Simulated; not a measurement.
# 6 CH3OH in a periodic box: molecular dynamics, part 2 of 3

The plan is to see how the packed molecules move, order and perhaps react. The start is relaxed first. Runs: 210 steps of 0.5 fs under a Langevin thermostat at 400 K; 330 steps of 0.5 fs under a Langevin thermostat at 400 K. The molecules were packed at random to 0.722 g/cm³.

DFT PBE+D3(BJ), plane waves, PAW, scalar-relativistic, no spin polarisation. The steps go on from the part before.

## Step 4: Run 1

210 steps of 0.5 fs under a Langevin thermostat at 400 K, from the relaxed start.

The input, input.yaml:

```yaml
crystal:
  lattice:
    - [7.61856, 0.0, 0.0]
    - [0.0, 7.61856, 0.0]
    - [0.0, 0.0, 7.61856]
  atoms:
    - { symbol: C, position: [0.30662638, 0.92067378, 0.52455902] }
    - { symbol: O, position: [0.29218123, 0.79157578, 0.66119074] }
    - { symbol: H, position: [0.42621861, 0.99636457, 0.55152815] }
    - { symbol: H, position: [0.19583452, 0.71394066, 0.63063069] }
    - { symbol: H, position: [0.31781726, 0.8580996, 0.3948609] }
    - { symbol: H, position: [0.19513267, 1.01292925, 0.52530919] }
    - { symbol: C, position: [0.69472111, 0.58268321, 0.55287819] }
    - { symbol: O, position: [0.62217032, 0.47090082, 0.42117739] }
    - { symbol: H, position: [0.58490904, 0.65331226, 0.61399947] }
    - { symbol: H, position: [0.71443368, 0.39481573, 0.36910913] }
    - { symbol: H, position: [0.76251728, 0.50694503, 0.65611449] }
    - { symbol: H, position: [0.78811123, 0.67881865, 0.4973051] }
    - { symbol: C, position: [0.28828859, 0.3594134, 0.78500578] }
    - { symbol: O, position: [0.29958178, 0.18748491, 0.85866938] }
    - { symbol: H, position: [0.14837198, 0.38502707, 0.75929407] }
    - { symbol: H, position: [0.42375293, 0.16433678, 0.88252943] }
    - { symbol: H, position: [0.33613553, 0.46081715, 0.87637141] }
    - { symbol: H, position: [0.35982173, 0.36987462, 0.65950294] }
    - { symbol: C, position: [0.01738482, 0.2832916, 0.19689791] }
    - { symbol: O, position: [-0.15735771, 0.23723015, 0.25631466] }
    - { symbol: H, position: [0.09093412, 0.33391304, 0.31081491] }
    - { symbol: H, position: [-0.22312056, 0.19966024, 0.1510677] }
    - { symbol: H, position: [0.0865987, 0.16870945, 0.14310008] }
    - { symbol: H, position: [0.01381658, 0.38667455, 0.09525883] }
    - { symbol: C, position: [0.4794547, 0.74330567, 0.08283673] }
    - { symbol: O, position: [0.39232795, 0.6115378, 0.18049764] }
    - { symbol: H, position: [0.39145566, 0.78726514, -0.02249152] }
    - { symbol: H, position: [0.47618279, 0.56202621, 0.26657795] }
    - { symbol: H, position: [0.51308203, 0.85850791, 0.16561763] }
    - { symbol: H, position: [0.60185373, 0.69362275, 0.02116427] }
    - { symbol: C, position: [0.80245524, 0.09613826, 0.78906135] }
    - { symbol: O, position: [0.68348033, 0.10193537, 0.93716554] }
    - { symbol: H, position: [0.78560335, 0.21902041, 0.71637475] }
    - { symbol: H, position: [0.66317077, -0.01859818, 0.97415404] }
    - { symbol: H, position: [0.93995159, 0.08403393, 0.83226509] }
    - { symbol: H, position: [0.76970863, -0.01295019, 0.70006797] }
basis:
  ecutwfc: 420.0
kpoints:
  mp_grid: { grid: [1, 1, 1] }
hamiltonian:
  xc: pbe
  dispersion: d3bj
scf:
  occupations: { method: fermi_dirac, width: 0.05 }
  lower_state_search: "off"
md:
  timestep: 0.5
  n_steps: 210
  ensemble: nvt_langevin
  temperature: 400.0
  initial_velocities: maxwell_boltzmann
  seed: 117576
  friction: 0.02
```

Run with:

```
$ dft run input.yaml --threads 1 --pin off --max-ram 3072MiB --backend cpu --events-out ev --progress --plain --runs-dir out
```

The program printed, cut to the lines that bear on the results:

```text
Warning: md: disabling space-group detection — thermal motion breaks the input geometry's symmetry, so no spatial operation reduces the k-mesh or symmetrises the density; time reversal is kept, so that k and −k are solved as one point where they differ and the mesh holds both, and exact [...]
Warning: RAYON_NUM_THREADS=1 ignored (pool sized by the plan → 1); use --threads N
[...]
Pseudopotentials: kind: paw
Pseudopotential: C, paw, valence charge 4, recommended cutoff 420 eV (normal), C.paw
Pseudopotential: O, paw, valence charge 6, recommended cutoff 420 eV (normal), O.paw
[...]
Bands: 78, of which v1, the nominal top of the filled ones, is band 42 counted from 1 (41 counted from 0)
Symmetry: 1 space group operations
k-points: 1
[...]
SCF iter   1: F=—  HF=-5293.816064 eV  |F-HF|=—  |Δ(HF+E_count)|=         —  Δρ=3.92e-3  dr2=1.02e-1  ethr=1.77e-3  ⟨swp⟩=6.0  Hψ=362  notcnv=0  defer=8
[...]
md step     0: t =     0.00 fs  T =   388.9 K  F+E_penalty+E_count = -5293.78921344 eV  E_kin = 1.809640 eV  (9 SCF iters)
[...]
md step     4: t =     2.00 fs  T =   264.4 K  F+E_penalty+E_count = -5293.14226078 eV  E_kin = 1.230511 eV  (8 SCF iters)
md step     5: t =     2.50 fs  T =   224.6 K  F+E_penalty+E_count = -5292.99165933 eV  E_kin = 1.044957 eV  (6 SCF iters)
```

## Step 5: The output, continued: dynamics from the start

The log, continued, cut to the lines that bear on the results:

```text
md step     6: t =     3.00 fs  T =   210.4 K  F+E_penalty+E_count = -5292.94657672 eV  E_kin = 0.979231 eV  (6 SCF iters)
[...]
md step    23: t =    11.50 fs  T =   309.3 K  F+E_penalty+E_count = -5293.29433261 eV  E_kin = 1.439120 eV  (6 SCF iters)
[...]
md step    40: t =    20.00 fs  T =   225.3 K  F+E_penalty+E_count = -5292.88482509 eV  E_kin = 1.048453 eV  (8 SCF iters)
[...]
  atom   3  H     -0.22215152    -0.24317531    -0.03880641
  atom   4  H     -0.22508368    -1.48509208    -0.93635175
  atom   5  H     -0.08687160     0.00966466     1.87650373
  atom   6  H     -0.96866380     0.73720832     0.10007415
  atom   7  C     -1.52946863    -1.12642257    -1.14575392
  atom   8  O      0.81133586     0.17775578    -0.01721967
[...]
--- MD trajectory: 210 steps, t = 0.0 → 105.0 fs ---
  final state: T = 352.1 K   F+E_penalty+E_count = -5292.55360653 eV   E_kin = 1.638288 eV
```

Wall time 6.6 min (1 thread of Arm Neoverse V2, shared host); peak memory 0.44 GiB.

## Step 6: Frames and traces

The trajectory, every 11 steps (energies from step 0); msd is the mean square displacement from the start, the centre of mass held:

```tsv
time (fs)	T (K)	potential energy change (meV/atom)	msd H (Å²)	msd C (Å²)	msd O (Å²)
0.0	389	0.0	0.000	0.000	0.000
5.5	249	21.1	0.014	0.002	0.001
11.0	305	14.3	0.023	0.005	0.003
16.5	289	13.4	0.034	0.009	0.007
22.0	276	17.7	0.047	0.016	0.013
27.5	252	24.3	0.068	0.024	0.019
33.0	263	25.6	0.091	0.030	0.025
38.5	272	29.4	0.115	0.036	0.030
44.0	268	30.4	0.133	0.044	0.035
49.5	293	32.0	0.157	0.050	0.044
55.0	268	34.1	0.179	0.056	0.054
60.5	316	30.8	0.199	0.058	0.064
66.0	298	30.6	0.214	0.066	0.073
71.5	305	29.3	0.245	0.074	0.074
77.0	327	27.5	0.279	0.087	0.070
82.5	257	37.9	0.309	0.099	0.072
88.0	323	28.1	0.301	0.106	0.082
93.5	340	34.8	0.305	0.109	0.095
99.0	363	34.6	0.327	0.110	0.098
104.5	340	34.4	0.343	0.113	0.097
105.0	352	34.3	0.344	0.113	0.097
```

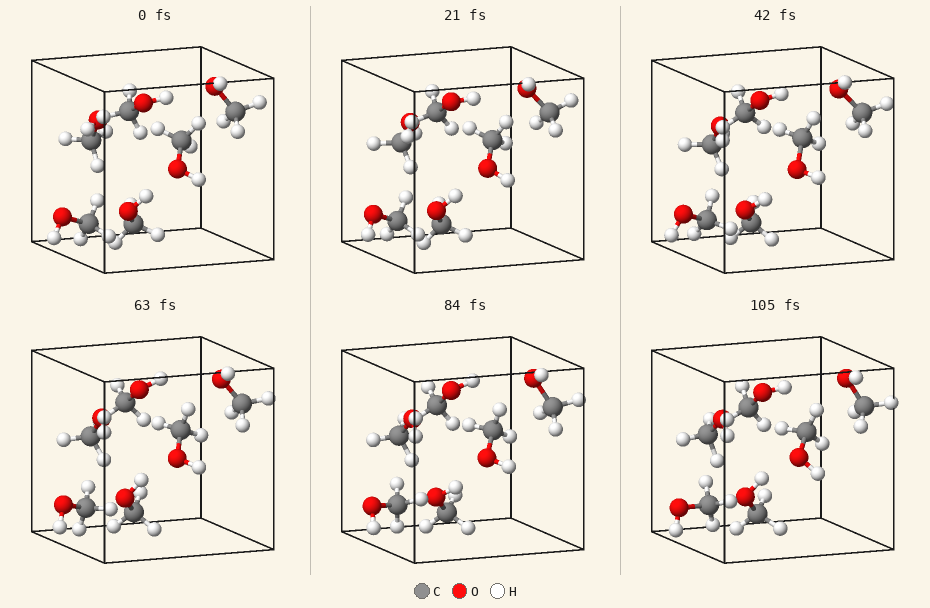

Six frames of the run, seen slightly off an axis. Each atom of the cell is drawn once. Atoms are followed across the cell's faces. Sticks are the contacts of the first frame, kept unless stretched by 40 %.

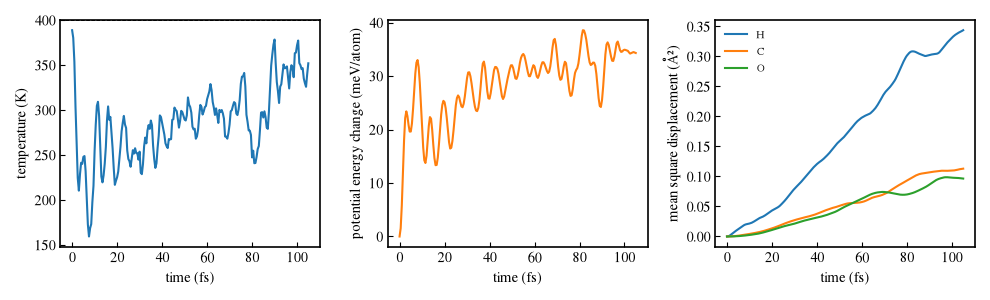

Time series of the run, each on its own scale. The dashed line is the set temperature.

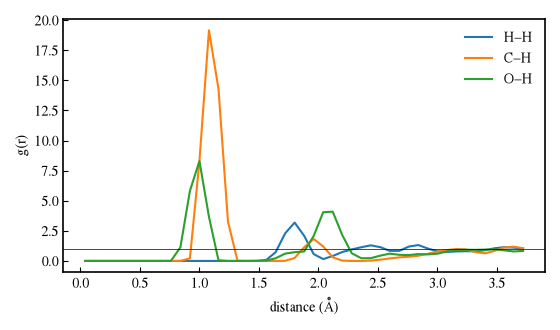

Pair distribution functions over the second half of the run, in bins of 0.08 Å, lightly smoothed, out to 3.8 Å.

First peaks of g(r) (not always the tallest), and, where a minimum follows, the mean number of second-named atoms round a first-named one up to the next minimum:

```tsv
pair	peak (Å)	height	minimum (Å)	neighbours
H–H	1.80	3.2	2.04	1.5
C–H	1.08	19.2	1.40	3.0
O–H	1.00	8.3	1.24	1.0
```

## Step 7: Snapshots as a file

Extended XYZ, with forces in eV/Å:

```xyz
36
Lattice="7.619 0.000 0.000 0.000 7.619 0.000 0.000 0.000 7.619" Properties=species:S:1:pos:R:3:forces:R:3 pbc="T T T" time_fs=35.0 T=288 dE=0.8655
C     2.405    7.045    3.824   -1.089    0.183    0.412
O     2.313    6.025    4.815    0.085   -1.292   -0.193
H     3.186    7.704    4.189    0.344    0.388   -0.406
H     2.038    5.194    4.370    0.149    0.449    0.194
H     2.508    6.688    2.792    0.463   -0.177    0.201
H     1.444    7.574    3.854   -0.020    0.517   -0.149
C     5.320    4.387    4.327   -1.588    0.092   -1.472
O     4.748    3.608    3.189    0.009    0.404    1.196
H     4.549    5.143    4.683    0.657   -0.985   -0.331
H     5.284    2.780    3.125    0.020    0.396   -0.497
H     5.570    3.661    5.090    0.298    0.064    0.610
H     6.168    4.918    3.906    0.572    0.194    0.312
C     2.030    2.719    5.938   -0.213    0.064    0.604
O     2.153    1.468    6.612    1.401   -0.417    0.341
H     1.134    2.741    5.336   -1.033   -0.306    0.021
H     3.143    1.278    6.753   -1.621    0.407   -0.258
H     1.987    3.596    6.626    0.352   -0.358   -0.237
H     2.764    2.789    5.168    1.262    0.511   -0.477
C     0.096    2.266    1.633    0.856   -0.822    0.494
O    -1.181    1.766    2.087    0.434   -0.042   -0.360
H     0.660    2.651    2.495   -0.237    0.133   -0.037
H    -1.622    1.571    1.241   -0.502   -0.313    0.010
H     0.739    1.459    1.196   -0.500    0.327    0.141
H    -0.013    3.043    0.886   -0.088    0.463   -0.235
C     3.520    5.639    0.648    0.169   -1.137    1.310
O     2.837    4.636    1.450    0.775   -0.089    0.156
H     2.797    6.062   -0.042    0.016    0.116   -0.352
H     3.585    4.178    1.953   -0.880    0.381   -0.165
H     3.901    6.413    1.365    0.097   -0.060   -0.684
H     4.348    5.078    0.156   -0.124    0.800   -0.269
C     6.331    0.606    6.016    0.091   -2.342   -0.812
O     5.307    0.668    7.024    0.282   -0.569    0.621
H     6.299    1.423    5.333   -0.296    1.254   -0.163
H     5.231   -0.252    7.409    0.045    1.106   -0.452
H     7.379    0.455    6.341   -0.319    0.286    0.525
H     6.114   -0.269    5.341    0.133    0.374    0.400
36
Lattice="7.619 0.000 0.000 0.000 7.619 0.000 0.000 0.000 7.619" Properties=species:S:1:pos:R:3:forces:R:3 pbc="T T T" time_fs=70.0 T=284 dE=1.2204
C     2.347    7.102    3.757    1.082    1.486   -1.370
O     2.397    6.031    4.642    0.274   -0.126    1.211
H     2.938    7.979    4.171   -0.193   -1.055   -0.179
H     2.192    5.187    4.233   -0.212   -0.142   -0.618
H     2.766    6.866    2.719   -0.511    0.197    1.133
H     1.357    7.550    3.644   -0.580   -0.254   -0.149
C     5.294    4.487    4.240   -1.691   -0.133    0.622
O     4.751    3.624    3.204   -0.479    0.391    1.011
H     4.568    5.358    4.432    0.938   -1.108   -0.634
H     5.245    2.783    3.028    0.381    0.543    0.013
H     5.462    4.055    5.251   -0.492   -0.586   -0.301
H     6.260    4.796    3.966    1.483    0.973   -0.728
C     2.023    2.640    5.909   -1.561    0.509    1.131
O     2.135    1.464    6.679   -1.518   -0.409   -0.520
H     1.016    2.587    5.439    0.474    0.280    0.043
H     3.006    1.438    7.020    1.888   -0.223    0.756
H     2.099    3.540    6.552   -0.296   -0.043   -0.084
H     2.775    2.748    5.177    1.114   -0.130   -1.355
C     0.128    2.327    1.764   -0.834    1.757    0.397
O    -1.188    1.796    2.025    0.130    0.448    0.877
H     0.328    3.161    2.545   -0.205   -1.391   -1.078
H    -1.486    1.209    1.320    0.067   -0.042   -0.758
H     0.842    1.540    1.799    1.005   -0.706    0.340
H     0.225    2.790    0.761   -0.259   -0.027    0.264
C     3.575    5.351    0.765    1.192    0.705   -1.326
O     2.772    4.482    1.557    0.124    1.006   -0.860
H     3.014    6.024    0.072   -0.399   -0.515    0.643
H     3.407    4.182    2.229    0.409   -0.677    0.517
H     4.250    6.046    1.352   -0.574   -0.567    0.008
H     4.293    4.835    0.036   -0.670   -0.061    0.846
C     6.375    0.618    5.878    0.222   -0.223    0.975
O     5.488    0.641    7.013   -0.124    1.548    1.192
H     6.365    1.582    5.357   -0.296   -0.061    0.090
H     5.444   -0.254    7.350   -0.094   -0.597    0.069
H     7.422    0.400    6.202   -0.458   -0.102   -0.402
H     5.859   -0.157    5.356    0.665   -0.665   -1.776
36
Lattice="7.619 0.000 0.000 0.000 7.619 0.000 0.000 0.000 7.619" Properties=species:S:1:pos:R:3:forces:R:3 pbc="T T T" time_fs=105.0 T=352 dE=1.2356
C     2.259    7.199    3.803    0.651    0.100   -2.279
O     2.431    6.071    4.624    0.813    0.775    1.141
H     2.742    8.081    4.247   -0.222   -0.243   -0.039
H     2.338    5.328    4.060   -0.225   -1.485   -0.936
H     2.631    7.073    2.690   -0.087    0.010    1.877
H     1.202    7.324    3.650   -0.969    0.737    0.100
C     5.528    4.474    4.137   -1.530   -1.126   -1.146
O     4.769    3.503    3.288    0.811    0.178   -0.017
H     4.773    5.292    4.197    0.778   -0.142    0.723
H     5.405    2.999    2.647   -0.629    0.406    0.982
H     5.764    3.964    5.125    0.018    0.852   -0.899
H     6.379    4.806    3.523    0.251    0.048    0.630
C     2.075    2.521    5.762   -0.237    0.498    1.913
O     2.212    1.349    6.586   -0.875   -0.174   -0.502
H     1.063    2.399    5.345    0.153    0.582   -0.060
H     3.131    1.197    6.755    1.257   -0.178    0.266
H     2.175    3.402    6.497   -0.387   -0.560   -1.362
H     2.814    2.609    4.962    0.204   -0.075   -0.157
C     0.152    2.174    1.858   -0.371    0.881    1.180
O    -1.304    1.914    1.903    1.740    0.633    1.004
H     0.330    2.909    2.688    0.016   -0.421   -0.597
H    -1.539    1.694    1.017   -0.688   -0.777   -1.735
H     0.712    1.267    2.134   -0.102    0.003   -0.389
H     0.529    2.644    0.922   -0.414   -0.473    0.332
C     3.631    5.194    0.707    1.107    0.149    0.291
O     2.795    4.517    1.602    0.627   -0.916    2.054
H     2.910    5.699    0.061    0.573    0.314   -0.650
H     3.413    4.233    2.376   -0.696   -0.168   -1.169
H     4.283    5.929    1.289   -0.534   -0.303   -0.810
H     4.356    4.490    0.157   -0.879    0.738    0.262
C     6.429    0.532    5.837    1.131    0.832    0.484
O     5.653    0.592    7.056    0.318   -0.690   -0.503
H     6.441    1.550    5.421    0.406   -0.202    0.028
H     5.673   -0.360    7.248   -0.582    0.052    0.899
H     7.431    0.053    5.990   -0.180    0.963    0.248
H     5.999   -0.114    5.125   -1.249   -0.817   -1.163
```

On run 1: Against a set 400 K the second half averages 310 K with a spread of 32 K (in equilibrium 36 atoms would scatter by about 54 K, over a far longer run); 32 meV/atom has gone into potential energy, and a thermostat that acts over some 50 fs has not made it up in 105 fs. Over the second half H atoms stand 0.5 Å (root mean square) from where they began, and the farthest move is 1.2 Å.

## Step 8: Run 2

330 steps of 0.5 fs under a Langevin thermostat at 400 K, starting from the last frame of an earlier run, with new velocities.

The input, input.yaml:

```yaml
crystal:
  lattice:
    - [7.61856, 0.0, 0.0]
    - [0.0, 7.61856, 0.0]
    - [0.0, 0.0, 7.61856]
  atoms:
    - { symbol: C, position: [0.29644939, 0.94489716, 0.49917532] }
    - { symbol: O, position: [0.31912099, 0.79692727, 0.60695999] }
    - { symbol: H, position: [0.35986841, 1.06063168, 0.55739178] }
    - { symbol: H, position: [0.30687381, 0.699304, 0.53287612] }
    - { symbol: H, position: [0.34527268, 0.92834715, 0.35305416] }
    - { symbol: H, position: [0.15780313, 0.96133322, 0.47906553] }
    - { symbol: C, position: [0.72559413, 0.58727328, 0.54305133] }
    - { symbol: O, position: [0.62603083, 0.4598436, 0.4316186] }
    - { symbol: H, position: [0.62643397, 0.69467433, 0.55089412] }
    - { symbol: H, position: [0.70940536, 0.39361556, 0.34744608] }
    - { symbol: H, position: [0.75662591, 0.52025826, 0.67263139] }
    - { symbol: H, position: [0.83731195, 0.63082017, 0.46242769] }
    - { symbol: C, position: [0.27239994, 0.33083578, 0.75631567] }
    - { symbol: O, position: [0.29027642, 0.17711618, 0.86440435] }
    - { symbol: H, position: [0.1395831, 0.31492615, 0.70153251] }
    - { symbol: H, position: [0.41102925, 0.15716854, 0.88667282] }
    - { symbol: H, position: [0.28542138, 0.44650109, 0.85275131] }
    - { symbol: H, position: [0.36930813, 0.34250035, 0.65134369] }
    - { symbol: C, position: [0.02001801, 0.28533061, 0.24390058] }
    - { symbol: O, position: [-0.17115051, 0.25126767, 0.2497655] }
    - { symbol: H, position: [0.04330614, 0.38184578, 0.35287678] }
    - { symbol: H, position: [-0.20205819, 0.22228456, 0.13351137] }
    - { symbol: H, position: [0.09342831, 0.16633714, 0.2800599] }
    - { symbol: H, position: [0.06949588, 0.3470696, 0.12098] }
    - { symbol: C, position: [0.47656393, 0.68178656, 0.09275722] }
    - { symbol: O, position: [0.36681933, 0.59294963, 0.2103077] }
    - { symbol: H, position: [0.38198484, 0.74804868, 0.00803683] }
    - { symbol: H, position: [0.44804189, 0.55564144, 0.31189153] }
    - { symbol: H, position: [0.56215278, 0.77818413, 0.16924314] }
    - { symbol: H, position: [0.571737, 0.58937538, 0.02057104] }
    - { symbol: C, position: [0.84387619, 0.06982972, 0.76614984] }
    - { symbol: O, position: [0.74201925, 0.07767398, 0.92611042] }
    - { symbol: H, position: [0.84549181, 0.20338682, 0.71162297] }
    - { symbol: H, position: [0.74464346, -0.04719134, 0.95141592] }
    - { symbol: H, position: [0.9753887, 0.00690389, 0.78627236] }
    - { symbol: H, position: [0.78738747, -0.01489148, 0.67267147] }
basis:
  ecutwfc: 420.0
kpoints:
  mp_grid: { grid: [1, 1, 1] }
hamiltonian:
  xc: pbe
  dispersion: d3bj
scf:
  occupations: { method: fermi_dirac, width: 0.05 }
  lower_state_search: "off"
md:
  timestep: 0.5
  n_steps: 330
  ensemble: nvt_langevin
  temperature: 400.0
  initial_velocities: maxwell_boltzmann
  seed: 230919
  friction: 0.01
```

Run with:

```
$ dft run input.yaml --threads 1 --pin off --max-ram 3072MiB --backend cpu --events-out ev --progress --plain --runs-dir out
```

The program printed, cut to the lines that bear on the results:

```text
Warning: md: disabling space-group detection — thermal motion breaks the input geometry's symmetry, so no spatial operation reduces the k-mesh or symmetrises the density; time reversal is kept, so that k and −k are solved as one point where they differ and the mesh holds both, and exact [...]
Warning: RAYON_NUM_THREADS=1 ignored (pool sized by the plan → 1); use --threads N
[...]
[... 3 set-up lines as earlier in the session ...]
[...]
Bands: 78, of which v1, the nominal top of the filled ones, is band 42 counted from 1 (41 counted from 0)
[... 1 set-up line as earlier in the session ...]
k-points: 1
[...]
SCF iter   1: F=—  HF=-5292.586334 eV  |F-HF|=—  |Δ(HF+E_count)|=         —  Δρ=4.43e-3  dr2=1.23e-1  ethr=1.77e-3  ⟨swp⟩=6.0  Hψ=368  notcnv=0  defer=6
[...]
md step     0: t =     0.00 fs  T =   388.9 K  F+E_penalty+E_count = -5292.55360687 eV  E_kin = 1.809640 eV  (10 SCF iters)
[...]
md step     6: t =     3.00 fs  T =   364.6 K  F+E_penalty+E_count = -5292.61861571 eV  E_kin = 1.696724 eV  (5 SCF iters)
md step     7: t =     3.50 fs  T =   378.9 K  F+E_penalty+E_count = -5292.60892508 eV  E_kin = 1.763057 eV  (6 SCF iters)
```

## Step 9: More of the same log: dynamics from the last frame of the run before

Output, continued, cut to the lines that bear on the results:

```text
md step     8: t =     4.00 fs  T =   380.7 K  F+E_penalty+E_count = -5292.60097443 eV  E_kin = 1.771709 eV  (6 SCF iters)
[...]
md step    24: t =    12.00 fs  T =   412.6 K  F+E_penalty+E_count = -5292.60353025 eV  E_kin = 1.920141 eV  (5 SCF iters)
[...]
md step    40: t =    20.00 fs  T =   321.5 K  F+E_penalty+E_count = -5292.31724102 eV  E_kin = 1.496235 eV  (8 SCF iters)
[...]
  atom   3  H     -0.39519746     0.49635399     0.33508471
  atom   4  H     -0.11653690     0.72297084     0.91229259
  atom   5  H      0.44902173     0.35745242     0.09623982
  atom   6  H     -0.43199909     0.68863434     1.76434015
  atom   7  C     -0.95154387    -0.47855215    -3.25801014
  atom   8  O      1.83047652    -1.01360600     0.48877751
[...]
--- MD trajectory: 330 steps, t = 0.0 → 165.0 fs ---
  final state: T = 441.2 K   F+E_penalty+E_count = -5292.20722009 eV   E_kin = 2.053059 eV
```

Wall time 10 min (1 thread of Arm Neoverse V2, shared host); peak memory 0.46 GiB.

[end of part 2 of 3]
